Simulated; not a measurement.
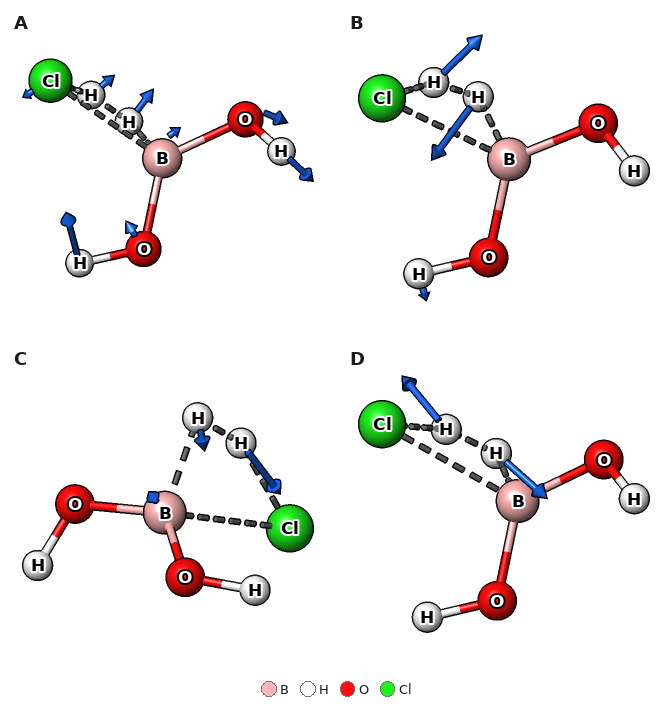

4 normal modes of one molecule or complex, as arrows. Broken sticks mark bonds that form or break. Harmonic vibrations computed with RKS PBE0-D4/def2-TZVP at a stationary point of the same level. It is a saddle point of order 1.

### Match the panels to the wavenumbers 860i cm⁻¹, 205 cm⁻¹, 1063 cm⁻¹, 1744 cm⁻¹.

A: 205 cm⁻¹
B: 1063 cm⁻¹
C: 860i cm⁻¹
D: 1744 cm⁻¹

The PBE0-D4/def2-TZVP vibrational analysis behind this (8 atoms in its input) took 1.7 min of wall time on 2 threads of Arm Neoverse V1. The host was shared with other jobs. The program was a development build.
